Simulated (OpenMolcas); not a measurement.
# A ladder of methods for CH2FNOSn (SMILES O=C=[N][SnH2][F])

CH2FNOSn has 7 atoms, charge 0, and is taken as a singlet. SMILES: `O=C=[N][SnH2][F]`. Geometry: relaxed at PBE0-D4/def2-TZVP. This is one conformer, not always the lowest.

Each level gives the vertical energy of the triplet above the singlet (eV). The values are calculated.

```tsv
level	kind	program	value (eV)	CPU time (all runs)
HF/def2-SVP (core potential)	Hartree–Fock	OpenMolcas	7.40	39 s
SVWN5/def2-SVP (core potential)	LDA	OpenMolcas	5.54	94 s
PBE/def2-SVP (core potential)	GGA	OpenMolcas	5.56	1.8 min
revPBE/def2-SVP (core potential)	GGA	OpenMolcas	5.58	2 min
M06-L/def2-SVP (core potential)	meta-GGA	OpenMolcas	6.12	2.7 min
B3LYP/def2-SVP (core potential)	global hybrid	OpenMolcas	6.01	1.9 min
M06-2X/def2-SVP (core potential)	hybrid meta-GGA	OpenMolcas	6.71	3.6 min
PBE0/def2-SVP (core potential)	global hybrid	OpenMolcas	6.14	2.1 min
```

Spin-orbit coupling, which can split open shells on such heavy atoms by tenths of an eV, is left out. The values span 5.54 to 7.40 eV. M06-2X/def2-SVP (core potential) lies far from functionals of the same kind, perhaps in another electronic state. CPU times are rough (shared hosts).

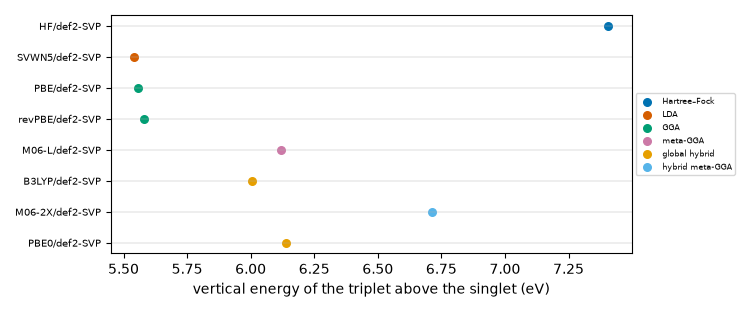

The values of the table, level by level.

Hardware used for the timed runs behind this: one thread of Arm Neoverse V1. The machines were shared with other jobs.
